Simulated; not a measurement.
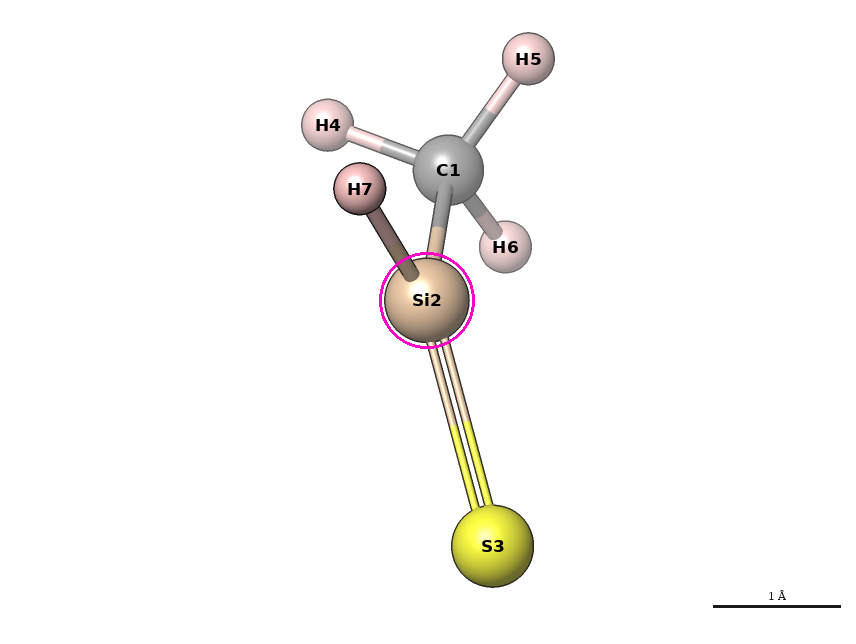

The picture comes from a calculation with the program.

Orthographic view. Depth is shown by fading: the farther an atom, the more it takes the colour of the background. Geometry: atoms displaced at random (about 0.015 Å) from a stationary point of GFN2-xTB.

Question: Name the neighbours of the circled atom.

Answer: The circled atom is Si2; it is bonded to C1, S3, H7.

Question: Which atom is farthest from the viewer?

Answer: H6, 1.5 Å behind the mean position.

Question: Which atom is nearest the viewer?

Answer: H7, 1.9 Å in front of the mean position.

Question: Of C1 and Si2, which is nearer the viewer?

Answer: Si2; the bond to C1 points away from the viewer, so it looks shorter than its 1.90 Å.

Time and hardware: the CCSD(T)/def2-TZVPP run behind this (7 atoms in its input) took 59 s of wall time on 4 threads (processor not recorded). The program was a development build.
